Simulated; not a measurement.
**Energy of PtS₂ along a strain of the cell**

System: PtS₂ (slab, 3 atoms in the cell).
Method: DFT PBE+D3(BJ), scalar-relativistic, plane waves, PAW, no spin polarisation.

The 7 runs differ only in the geometry, by a strain of the cell at fixed fractional positions. Against run 4, the strain is εxx = η and εyy = η.

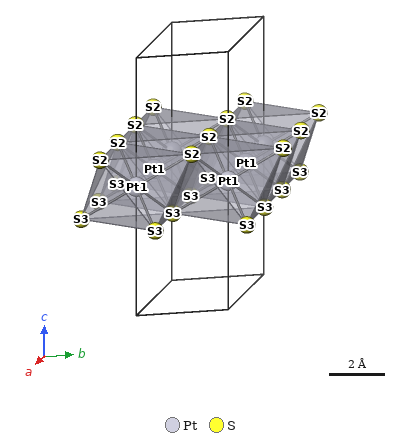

Figure 1. The structure of run 4 (polyhedral view of the 2 × 1 repeat of the cell, with the vacuum cut short, seen slightly off an axis; polyhedra are completed across the faces of the cell; atoms are numbered from 1 in the order of the input).

**Input of run 4**
```yaml
crystal:
  lattice:
    - [3.541, 0.0, 0.0]
    - [-1.7705, 3.0665959548, 0.0]
    - [0.0, 0.0, 32.0]
  atoms:
    - { symbol: Pt, position: [0.0, 0.0, 0.5] }
    - { symbol: S, position: [0.3333333333, 0.6666666667, 0.5398125] }
    - { symbol: S, position: [0.6666666667, 0.3333333333, 0.4601875] }
  periodic: [true, true, false]
basis:
  ecutwfc: 420
kpoints:
  mp_grid: { grid: [9, 9, 1] }
hamiltonian:
  xc: pbe
  dispersion: d3bj
scf:
  occupations: { method: gaussian, width: 0.02 }
output:
  forces: true
  stress: true
  eigenvalues: true
```

Command:
```bash
dft run input.yaml --threads 1 --pin off --max-ram 3072MiB --backend cpu --events-out ev --progress --plain --runs-dir out
```

Lattice vectors (Å) and fractional positions of run 4:
```
   3.541000    0.000000    0.000000
  -1.770500    3.066596    0.000000
   0.000000    0.000000   32.000000
Pt  0.000000  0.000000  0.500000
S   0.333333  0.666667  0.539813
S   0.666667  0.333333  0.460188
```

Run 2 differs from it as follows:
```diff
-    - [3.541, 0.0, 0.0]
-    - [-1.7705, 3.0665959548, 0.0]
+    - [3.4, 0.0, 0.0]
+    - [-1.7, 2.9444863729, 0.0]
```

**Results, with one run withheld**

| run | strain parameter η (%) | free energy per atom, from the lowest run given (meV) | gap on the mesh (eV) |
| --- | --- | --- | --- |
| 1 | −5.9870 | 138.30 | 1.81 |
| 2 | −3.9819 | ? | ? |
| 3 | −2.0051 | 6.56 | 1.88 |
| 4 | 0.0000 | 0.00 | 1.80 |
| 5 | 2.0051 | 25.50 | 1.72 |
| 6 | 4.0102 | 77.95 | 1.65 |
| 7 | 6.0152 | 152.80 | 1.57 |

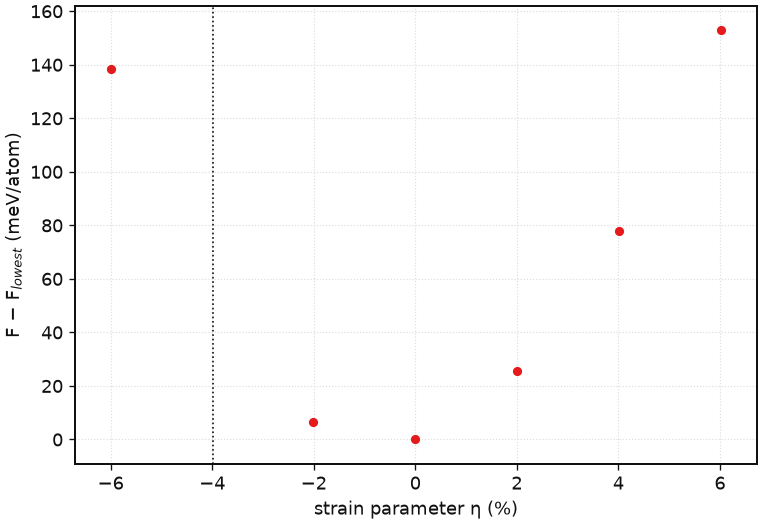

Figure 2. Free energy per atom of the runs given; the dotted line marks run 2.

Fit the runs given and predict run 2.

A cubic polynomial in the coordinate, fitted to the 6 runs given, misses them by at most 0.22 meV per atom. With x = η − 0.6731, it reads F = 5.0313 + 10.399 x + 3.8234 x² − 0.11139 x³ (meV per atom). At run 2 it gives 50.71 meV per atom, and the run itself gives 50.09. The fit has its minimum at η = −0.6144 %. So low a polynomial doesn't follow these energies more closely. The gap on the mesh lies between 1.57 eV (run 7) and 1.88 eV (run 3); run 2 has 1.87 eV. These are gaps of this functional on this mesh, which can miss the band edges; they aren't the measured gap.

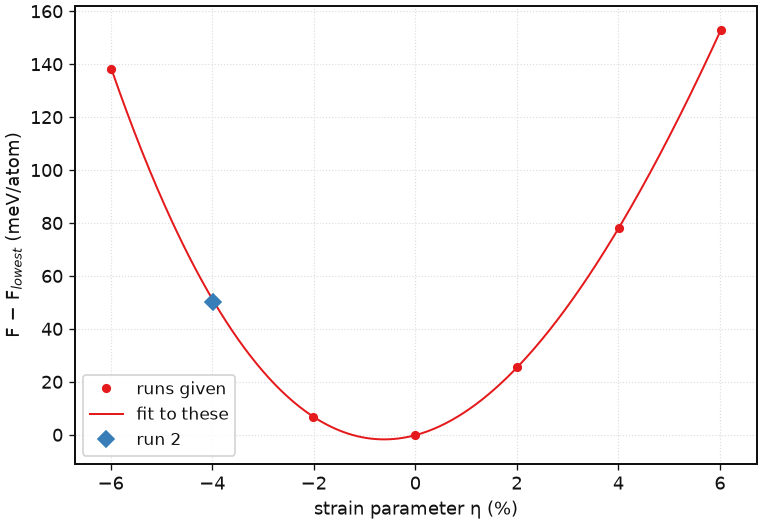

Figure 3. The fit and the withheld run.

**Output, shortened to warnings, some set-up lines, iterations and results (run 2)**
```
Basis set: ecut = 420 eV, 6287 PW (Γ), exchange–correlation on 48×48×432 points (8 copies of the dense FFT grid, shifted against one another)
Symmetry: 12 space group operations
k-points: 12 of 81
Initial density: superposition of atomic densities (neutral atoms: chi_scale 0, normalization atom), corrected by the library's trained network
[...]
SCF iter   1: F=—  HF=-14328.909606 eV  |F-HF|=—  |Δ(HF+E_count)|=         —  Δρ=1.18e-3  dr2=4.39e-3  ethr=1.77e-3  ⟨swp⟩=15.3  Hψ=2269  notcnv=0
SCF iter   2: F=—  HF=-14328.909491 eV  |F-HF|=—  |Δ(HF+E_count)|=   1.15e-4  Δρ=7.05e-4  dr2=1.04e-3  ethr=1.46e-5  ⟨swp⟩=4.2  Hψ=727  notcnv=0
SCF iter   3: F=—  HF=-14328.909800 eV  |F-HF|=—  |Δ(HF+E_count)|=   3.09e-4  Δρ=3.41e-4  dr2=4.70e-4  ethr=3.45e-6  ⟨swp⟩=3.6  Hψ=566  notcnv=0
SCF iter   4: F=—  HF=-14328.909867 eV  |F-HF|=—  |Δ(HF+E_count)|=   6.71e-5  Δρ=7.90e-5  dr2=1.62e-5  ethr=1.57e-6  ⟨swp⟩=2.8  Hψ=377  notcnv=0
SCF iter   5: F=—  HF=-14328.909767 eV  |F-HF|=—  |Δ(HF+E_count)|=   1.00e-4  Δρ=1.72e-5  dr2=9.05e-7  ethr=5.39e-8  ⟨swp⟩=3.4  Hψ=559  notcnv=0
SCF iter   6: F=—  HF=-14328.909767 eV  |F-HF|=—  |Δ(HF+E_count)|=   3.55e-8  Δρ=7.09e-6  dr2=2.42e-7  ethr=3.02e-9  ⟨swp⟩=4.1  Hψ=583  notcnv=0
SCF iter   7: F=-14328.909767 eV  HF=-14328.909767 eV  |F-HF|=3.77e-10  |Δ(HF+E_count)|=   4.42e-8  Δρ=2.04e-6  dr2=1.51e-8  ethr=3.33e-10  ⟨swp⟩=11.7  Hψ=1407  notcnv=0
SCF 1 converged in 7 iterations: F = -14328.909767 eV  dr2 = 1.51e-8
SCF converged after 7 iterations
Free energy (F): -14328.909767 eV
Harris-Foulkes:  -14328.909767 eV  (|F-HF|=3.77e-10)
Internal energy: -14328.909767 eV  (E = F + TS)
E sigma→0 (E₀):  -14328.909767 eV
Fermi energy:    -5.347582 eV
--- Per-component energies (eV) ---
  E_band       = -813.030444
  E_kinetic    = 855.576645
  E_local      = -58556.110680  (includes V_loc(G=0)·N_el)
  E_nonlocal   = 255.279822
  E_hartree    = 28705.241875
  E_xc         = -457.795471
  E_vxc        = -480.116661  (∫ρ·V_xc dr)
  E_paw        = -10654.254714  (= ΣΔE_a)
  E_vpaw       = -298.148707  (= ΣTr[D̂ρ^β])
  E_aug_tail   = 0.000187  (compensation charges beyond the density's cutoff)
  E_ewald      = 25524.048443
  E_disp       = -0.895874  (pairwise vdW)
  E_smearing   = -0.000000  (= −TS)
  E_closure    = 0.000000  (closes the sum)
  Σ components = -14328.909767   (vs F -14328.909767, Δ=0.00e0)
--- Forces (eV/Å), atoms counted from 1 ---
  atom   1  Pt    -0.00000000    -0.00000000     0.00000000
  atom   2  S      0.00000000    -0.00000000     0.75060211
  atom   3  S     -0.00000000     0.00000000    -0.75060211
  max |Σ_I F_I| component: 4.63e-18 eV/Å
--- 2D stress c σ (N/m, compression-positive) ---
        7.458459       0.000000       0.000000
        0.000000       7.458459       0.000000
        0.000000       0.000000       0.000000
  P = ½ c Tr σ = 7.4585 N/m
```

Notes: Spin–orbit coupling is left out, which matters for Pt.

Run times: 7 timed runs behind this (PBE+D3(BJ) single point; inputs of 3 atoms) needed 2.8 to 3.7 s of wall time each (median 3.1 s), on one thread of Intel Xeon 6975P-C (Granite Rapids). The hosts were shared, so the times are rough. The program was a development build.
